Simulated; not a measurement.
# Distances in amorphous Zn₀.₃₁Cd₀.₆₉Se

Amorphous Zn₀.₃₁Cd₀.₆₉Se at 5.50 g/cm³. 78 atoms were melted at 2500 K with the Stillinger–Weber potential of Zhou and co-workers (2013) and cooled to 100 K at 50 K/ps. After that the atoms were relaxed with PBEsol in the fixed cell. g(r) compares the number of pairs at each distance with that of a uniform spread of atoms; distances are smeared by 0.07 Å.

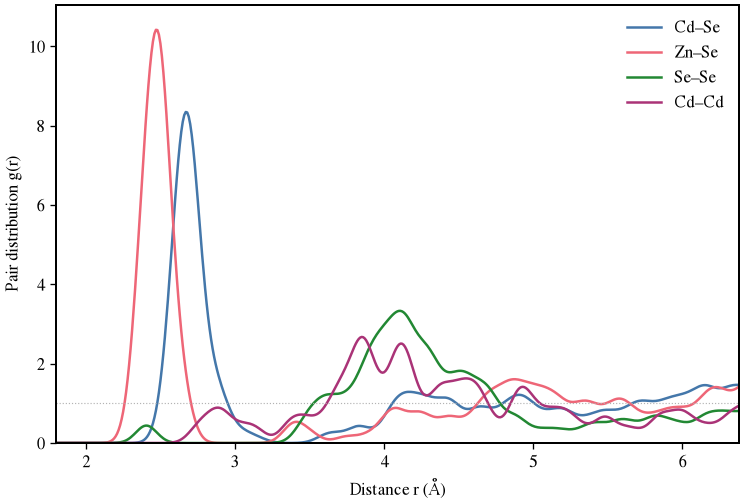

The Cd–Se bonds average 2.72 Å, with a spread of 0.11 Å. Any cutoff between 3.16 and 3.58 Å counts the same neighbours: 3.85 for each Cd atom on average. The Zn–Se bonds average 2.49 Å, with a spread of 0.07 Å, and no Zn–Se pair lies between 2.67 and 3.37 Å, so neighbours can be counted without a choice of cutoff: 3.83 for each Zn atom on average. Beyond 6.4 Å, half the width of the box, the cell's own copies would show.

Values given without a source come from calculations.

Measured cost: 26 min on 4 threads of Arm Neoverse V1, shared host (relaxation of atoms, PBEsol, Zn4Cd9Se13, 78 atoms, k-mesh 1×1×1, cutoff 420 eV).
